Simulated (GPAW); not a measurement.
# Deformation density of Ni₃Si

Ni₃Si, cubic, space group Pm3̄m (No. 221), with a = 3.518 Å. Plotted is the density by PBE in GPAW (a 450 eV cutoff and 7 × 7 × 7 k-points) minus the superposed densities of free spherical atoms, in a plane that holds the shortest Ni–Ni distance. The geometry is the one relaxed with PBE. The run is spin-polarised and started ferromagnetic. Red marks more electrons than in the free atoms, blue fewer; grey discs hide the 0.65 Å about each nucleus in or near the plane.

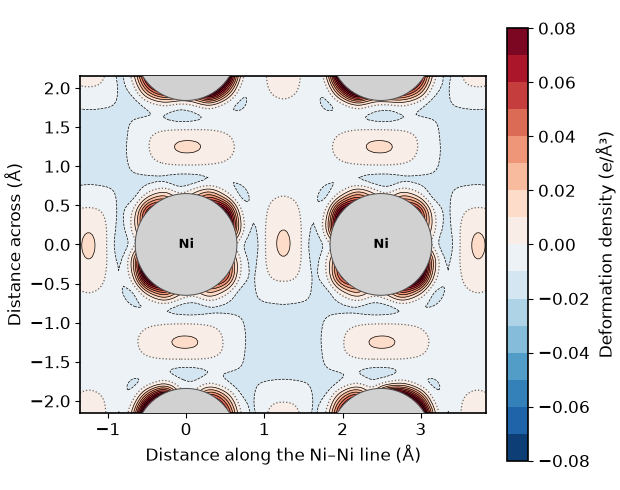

The two atoms are 2.49 Å apart, and the deformation density between them is highest about halfway, at 0.015 e/Å³. Counted over the region closer to an atom than to any other, the charges are Ni −0.07 e and Si +0.20 e (positive where electrons were lost). In the whole cell, more than half an ångström from the nuclei, the deformation density runs from −0.082 to 0.235 e/Å³. Whether Ni₃Si takes this structure at room conditions isn't tested here.

Unless a measurement is named, the values are calculated.

The run (GPAW, SCF and density, PBE, spin-polarised, SiNi3, 4 atoms, k-mesh 7×7×7, cutoff 450 eV) took 13 s on 4 MPI ranks of Intel Xeon Platinum 8488C (Sapphire Rapids), shared host.
